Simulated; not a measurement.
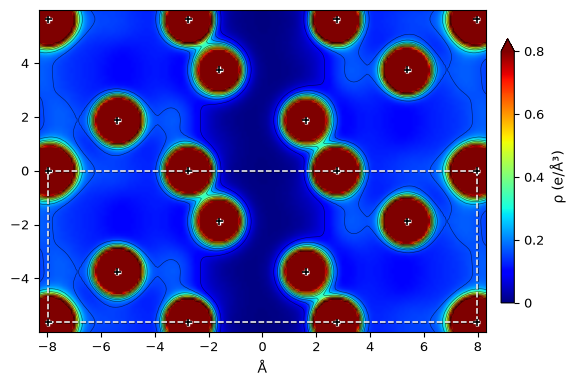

The valence electron density on a plane through atoms (crosses mark nuclei in the plane).

All numbers below come from DFT r2SCAN, scalar-relativistic, plane waves, PAW.

Candidates:
A. ZrSc4F2, a = 3.26 Å, b = 3.26 Å, c = 15.93 Å, α = 90.00°, β = 90.00°, γ = 120.00°. Space group P-3m1; a generated structure, not necessarily the stable one.
B. GaBiSe3, a = 6.43 Å, b = 4.09 Å, c = 6.44 Å, α = 90.01°, β = 101.13°, γ = 90.01°. Space group Pm; a cell that goes back to a database of computed crystals (as listed there, or changed since), not necessarily the ambient phase; a generated structure, not necessarily the stable one.

Which candidate gave the map?

Answer. Candidate A: ZrSc4F2 on the (110) plane of the conventional cell, which holds Zr, Sc and F. Sc–F (2.20 Å): ρ is about 0.33 e/Å³ halfway. Zr–Sc (3.19 Å): the density is about 0.14 e/Å³ at the midpoint.

Run times: of two timed runs behind this (r2SCAN single point; inputs of 5 to 7 atoms), the shorter took 2.8 min of wall time and the longer 11 min, on one thread of Intel Xeon at 2.7 GHz. The hosts were shared with other jobs. The program was a development build.
